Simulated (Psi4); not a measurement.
**CH2Se (methaneselone) at MP2/def2-TZVPP**

Aim: the energy change on altering one bond length of CH2Se (methaneselone) at MP2/def2-TZVPP, from 2 runs. 

Program for the calculation: Psi4 1.11.

**1. The structure to begin with**

CH2Se: 4 atoms, total charge 0, spin state singlet. As SMILES, `C=[Se]`. The shape is that of a PBE0-D4/def2-TZVP optimisation.

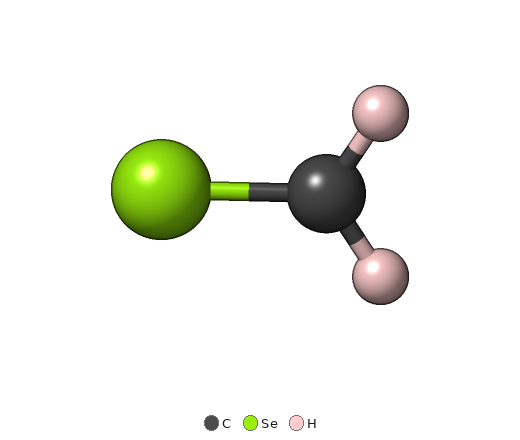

The structure, seen from a chosen angle (carbon dark grey, selenium green, hydrogen pink).

**2. The energy at MP2/def2-TZVPP**

ch2se.in reads:

```
memory 2.2 GB

molecule molecule1 {
  0 1
  C
  Se 1 1.740556
  H 1 1.087167 2 121.78036
  H 1 1.08716 3 116.43833 2 179.99851
  symmetry c1
}

set basis def2-TZVPP
set puream true
set e_convergence 1e-09
set d_convergence 1e-08
set scf_type pk
set num_frozen_docc 10
set mp2_type conv

e_tot, wfn = energy('mp2', return_wfn=True)
print_variables()
```

Launch:

```sh
$ psi4 ch2se.in ch2se.out -n 1
```

ch2se.out:

```text
[...]
  Running in c1 symmetry.
[...]
  Nuclear repulsion =   82.595057659171218
[...]
  Multiplicity = 1
[...]
  Nalpha       = 21
  Nbeta        = 21
[...]
    Number of basis functions: 107
[...]
   @RHF iter   1: -2438.30082636116913   -2.79916e+00   1.65283e-02 ADIIS/DIIS
[...]
   @RHF iter  12: -2438.84671738160887   -1.36424e-12   1.94846e-09 DIIS
[...]
    Orbital Energies [Eh]
    ---------------------
    Doubly Occupied:
       1A   -460.825258     2A    -60.629477     3A    -54.230528
       4A    -54.229663     5A    -54.228713     6A    -11.319322
       7A     -8.895264     8A     -6.629458     9A     -6.627998
      10A     -6.621656    11A     -2.620571    12A     -2.619220
      13A     -2.611361    14A     -2.609260    15A     -2.607965
      16A     -1.023969    17A     -0.798336    18A     -0.637783
      19A     -0.513253    20A     -0.390061    21A     -0.330928
[...]
  @RHF Final Energy: -2438.84671738160887
   => Energetics <=
    Nuclear Repulsion Energy =             82.5950576591712178
    One-Electron Energy =               -3560.8834623555476355
    Two-Electron Energy =                1039.4416873147672504
    Total Energy =                      -2438.8467173816088689
[...]
 Multipole Moments:
 ------------------------------------------------------------------------------------
     Multipole            Electronic (a.u.)      Nuclear  (a.u.)        Total (a.u.)
 ------------------------------------------------------------------------------------
 L = 1.  Multiply by 2.5417464519 to convert [e a0] to [Debye]
 Dipole X            :          0.0000183           -0.0000263           -0.0000080
 Dipole Y            :         -0.0000141            0.0000160            0.0000019
 Dipole Z            :          6.1095445           -6.8895396           -0.7799951
 Magnitude           :                                                    0.7799951
[...]
	SCS-MP2 Total Energy (a.u.)        : -2439.26599038038603
	SOS-MP2 Total Energy (a.u.)        : -2439.22686910815082
	SCSN-MP2 Total Energy (a.u.)       : -2439.05327769901214
[...]
	SOS-PI-MP2 Total Energy (a.u.)     : -2439.29022772924100
[...]
	MP2 Total Energy (a.u.)            : -2439.28087430376672
[...]
```

Wall time 6.9 s (1 thread of Intel Xeon Platinum 8488C (Sapphire Rapids), shared host); peak memory 0.72 GiB.

**3. The distorted shape**

ch2se.inp reads:

```
memory 2.2 GB

molecule geom {
  C     -0.11507298     0.22766853    -0.13298192
  Se     2.74512199     0.83391157     1.37381011
  H     -1.10838106    -1.91567206    -0.10123263
  H     -1.13306845     1.69260312    -1.15197894
  units au
  symmetry c1
  no_reorient
  no_com
}

set {
  reference       rhf
  puream          true
  e_convergence   1e-09
  d_convergence   1e-08
  scf_type        pk
  num_frozen_docc 10
  mp2_type        conv
}

e, wfn = energy("mp2/def2-TZVPP", return_wfn=True)
print_variables()
```

Launch:

```sh
$ psi4 -i ch2se.inp -o ch2se.out -n 1
```

ch2se.out:

```text
[...]
  Running in c1 symmetry.
[...]
  Nuclear repulsion =   81.828014618121998
[...]
  Multiplicity = 1
[...]
  Nalpha       = 21
  Nbeta        = 21
[...]
    Number of basis functions: 107
[...]
   @RHF iter   1: -2438.26934509235298   -2.83546e+00   1.66153e-02 DIIS/ADIIS
[...]
   @RHF iter  12: -2438.83118303912033   -5.45697e-12   2.19214e-09 DIIS
[...]
    Orbital Energies [Eh]
    ---------------------
    Doubly Occupied:
       1A   -460.826382     2A    -60.630599     3A    -54.231622
       4A    -54.230801     5A    -54.229834     6A    -11.335801
       7A     -8.896397     8A     -6.630484     9A     -6.629183
      10A     -6.622806    11A     -2.621669    12A     -2.620305
      13A     -2.612399    14A     -2.610507    15A     -2.609130
      16A     -1.016296    17A     -0.784714    18A     -0.608889
      19A     -0.510826    20A     -0.390635    21A     -0.330239
[...]
  @RHF Final Energy: -2438.83118303912033
   => Energetics <=
    Nuclear Repulsion Energy =             81.8280146181219976
    One-Electron Energy =               -3559.3593603875710869
    Two-Electron Energy =                1038.7001627303291116
    Total Energy =                      -2438.8311830391203330
[...]
 Multipole Moments:
 ------------------------------------------------------------------------------------
     Multipole            Electronic (a.u.)      Nuclear  (a.u.)        Total (a.u.)
 ------------------------------------------------------------------------------------
 L = 1.  Multiply by 2.5417464519 to convert [e a0] to [Debye]
 Dipole X            :        -91.0523536           90.4022603           -0.6500933
 Dipole Y            :        -29.6237958           29.4959356           -0.1278602
 Dipole Z            :        -45.0037817           44.6584407           -0.3453410
 Magnitude           :                                                    0.7471479
[...]
	SCS-MP2 Total Energy (a.u.)        : -2439.25297362234323
	SOS-MP2 Total Energy (a.u.)        : -2439.21366335270795
	SCSN-MP2 Total Energy (a.u.)       : -2439.03874126279425
[...]
	SOS-PI-MP2 Total Energy (a.u.)     : -2439.27741007163922
[...]
	MP2 Total Energy (a.u.)            : -2439.26784744268252
[...]
```

It took 7.2 s on 1 thread of Intel Xeon Platinum 8488C (Sapphire Rapids), shared host; peak memory 0.72 GiB.

**4. Results**

At MP2/def2-TZVPP, 10 core orbitals frozen:

```
                                                         quantity           value
                                        first shape: total energy  -2439.28087 Eh
                 first shape: HOMO energy (Hartree–Fock orbitals)        -9.01 eV
                 first shape: LUMO energy (Hartree–Fock orbitals)         0.80 eV
               first shape: HOMO–LUMO gap (Hartree–Fock orbitals)         9.80 eV
        first shape: correlation energy (10 core orbitals frozen)      -434.2 mEh
                                    distorted shape: total energy  -2439.26785 Eh
             distorted shape: HOMO energy (Hartree–Fock orbitals)        -8.99 eV
             distorted shape: LUMO energy (Hartree–Fock orbitals)         0.80 eV
           distorted shape: HOMO–LUMO gap (Hartree–Fock orbitals)         9.79 eV
    distorted shape: correlation energy (10 core orbitals frozen)      -436.7 mEh
energy change with the C1–H3 bond stretched from 1.087 to 1.250 Å        0.354 eV
```

With the C1–H3 bond stretched from 1.087 to 1.250 Å the energy rises by 0.35 eV (8.2 kcal/mol). The first shape isn't relaxed at this level, so the change isn't measured from a minimum.
